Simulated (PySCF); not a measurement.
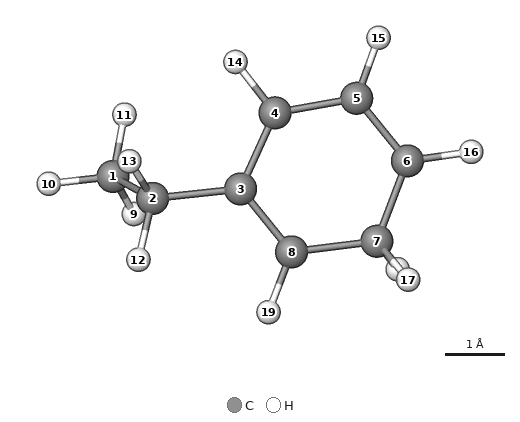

**Figure 1.** The structure as given in the input (ball-and-stick view, seen on its broad side; atoms are numbered from 1 in the order of the input). Bond lengths as drawn: C–C 1.37 to 1.53 Å and C–H 1.09 to 1.12 Å.

NMR shielding calculation, with input and output: C8H11 (charge +1)

System: C8H11, charge +1, SMILES CCC1=CC=CC[CH+]1.
Method: GIAO PBE0/pcSseg-1 NMR shielding, non-relativistic, IEF-PCM acetone (PySCF 2.14.0).

The geometry comes from this level: PBE0-D3(BJ)/def2-SVP. It belongs to a series of runs on one base structure; here: solvent acetone. Figures and captions count atoms from 1; the log counts them from 0 in places.

Input file
```
{"job": {"kind": "nmr", "xc": "PBE0", "basis": "pcSseg-1", "solvent": "acetone", "pop": true}, "charge": 1, "multiplicity": 1}
C     -2.590453     0.387227    -0.497036
C     -1.723150    -0.733305     0.072490
C     -0.271553    -0.354717     0.136487
C      0.190183     0.554291     1.120582
C      1.525863     0.984855     1.240521
C      2.459430     0.512750     0.355176
C      2.065996    -0.412832    -0.702000
C      0.666436    -0.828892    -0.754190
H     -2.288068     0.646624    -1.522631
H     -3.644259     0.077509    -0.523138
H     -2.529683     1.301555     0.113973
H     -1.830491    -1.644050    -0.535707
H     -2.064638    -0.995790     1.087143
H     -0.540153     0.943669     1.838967
H      1.802223     1.681606     2.034156
H      3.506573     0.822812     0.419548
H      2.743627    -1.295290    -0.725749
H      2.334978     0.044539    -1.685462
H      0.371625    -1.535182    -1.537073
```

The first line tells a small driver script what to run in PySCF; the rest is the geometry in Å.

Hardware: 1 CPU thread, shared host.

Launched with:
```bash
OMP_NUM_THREADS=1 python <driver script> task.json out
```

Log
```
coarse grid: 15512 points
cycle   1  E = -310.7701013410  dE =  1.197e+00  |g| = 2.918e-01  |ddm| = 3.953e+00
cycle   2  E = -310.7707975828  dE = -6.962e-04  |g| = 2.995e-01  |ddm| = 5.541e-01
cycle   3  E = -310.7936407121  dE = -2.284e-02  |g| = 3.597e-02  |ddm| = 2.459e-01
cycle   4  E = -310.7938545621  dE = -2.139e-04  |g| = 2.009e-02  |ddm| = 3.939e-02
cycle   5  E = -310.7939495500  dE = -9.499e-05  |g| = 5.420e-03  |ddm| = 1.875e-02
cycle   6  E = -310.7939568371  dE = -7.287e-06  |g| = 1.768e-03  |ddm| = 5.595e-03
final grid: 148760 points
cycle   7  E = -310.8415089655  dE = -3.976e-05  |g| = 7.111e-03  |ddm| = 4.385e-02
cycle   8  E = -310.8415063254  dE =  2.640e-06  |g| = 7.881e-03  |ddm| = 1.269e-02
cycle   9  E = -310.8415223843  dE = -1.606e-05  |g| = 1.173e-03  |ddm| = 6.695e-03
cycle  10  E = -310.8415227500  dE = -3.657e-07  |g| = 2.561e-04  |ddm| = 1.166e-03
cycle  11  E = -310.8415227666  dE = -1.662e-08  |g| = 7.640e-05  |ddm| = 2.655e-04
cycle  12  E = -310.8415227680  dE = -1.354e-09  |g| = 2.390e-05  |ddm| = 7.518e-05
cycle  13  E = -310.8415227681  dE = -1.302e-10  |g| = 4.775e-06  |ddm| = 2.217e-05
```

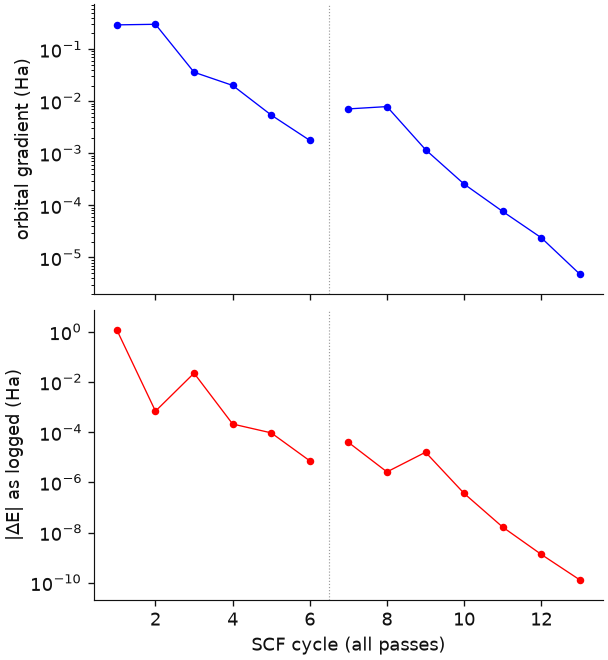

**Figure 2.** Convergence of the self-consistent field: orbital gradient and size of the energy change against the SCF cycle. The dotted line marks the change from a coarse to the final integration grid. The first 6 cycles use a coarse grid, the final grid takes over at cycle 7, and the field converges after 13 cycles in all.

```
converged SCF energy = -310.8415227681

GIAO shielding tensors (ppm)
atom      isotropic    diamagn.    paramagn.     s11        s22        s33       span
  0 C      165.844     246.436     -80.592    154.267    158.586    184.680     30.413
  1 C      152.836     245.143     -92.307    142.233    145.111    171.164     28.931
  2 C       26.329     263.190    -236.861    -71.247    -20.746    170.981    242.228
  3 C       -1.250     253.218    -254.468   -110.618    -58.245    165.113    275.730
  4 C       43.364     253.095    -209.731    -67.077     23.210    173.960    241.037
  5 C      -10.451     257.038    -267.488   -150.093    -55.110    173.852    323.945
  6 C      129.744     254.257    -124.513     74.589    135.509    179.133    104.544
  7 C       -9.286     254.092    -263.378   -140.598    -46.287    159.027    299.625
  8 H       30.124      29.536       0.588     26.008     28.878     35.487      9.479
  9 H       29.712      26.671       3.040     25.653     26.354     37.128     11.476
 10 H       29.939      29.609       0.330     25.399     28.966     35.453     10.055
 11 H       28.442      30.422      -1.980     24.048     27.487     33.792      9.744
 12 H       28.325      29.596      -1.271     24.935     26.449     33.593      8.658
 13 H       21.864      31.743      -9.879     18.098     19.535     27.958      9.860
 14 H       22.729      28.786      -6.057     20.046     22.505     25.636      5.590
 15 H       21.674      27.419      -5.745     18.876     20.161     25.984      7.108
 16 H       25.606      25.019       0.587     20.464     24.444     31.911     11.448
 17 H       25.922      26.051      -0.129     20.907     24.255     32.605     11.698
 18 H       21.879      32.278     -10.399     18.060     19.843     27.736      9.676
```

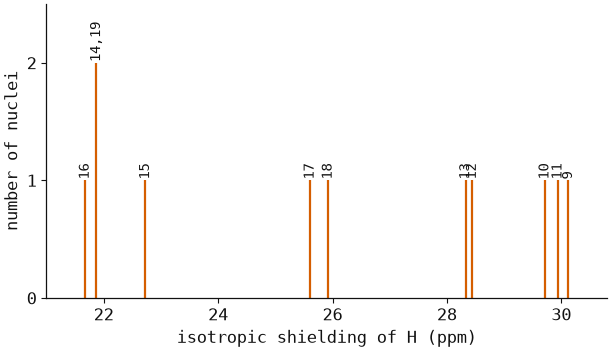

**Figure 3.** Isotropic shieldings of the hydrogen nuclei in this fixed geometry, labelled by atom number; shielding grows to the right, so chemical shift grows to the left. The least shielded is H16 (21.7 ppm), the most shielded H9 (30.1 ppm).

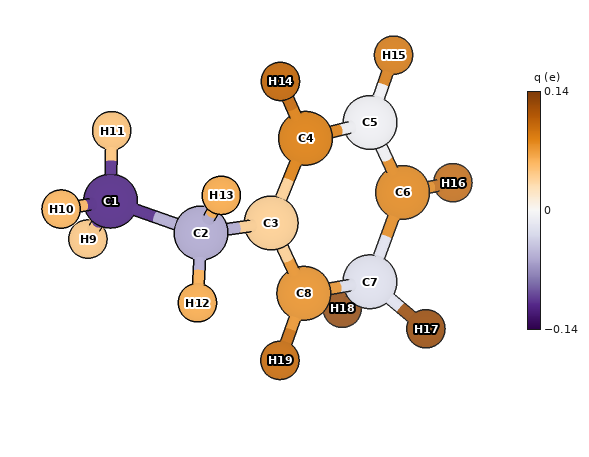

**Figure 4.** Hirshfeld charges, as the colour of each atom (ball-and-stick view, seen at a tilt; atoms are numbered from 1 in the order of the input). By element: C −0.11 to +0.09 and H +0.04 to +0.13 e.

Results in brief

| quantity | value |
| --- | --- |
| outcome | converged |
| total energy | −310.841523 hartree |
| HOMO | −8.62 eV |
| LUMO | −4.07 eV |
| isotropic shielding, C | −10.5 to 165.8 ppm |
| isotropic shielding, H | 21.7 to 30.1 ppm |
| wall time | 78 s |
| peak memory | 1 GiB |

Hardware used: one thread of AMD EPYC. The machine was shared with other jobs.
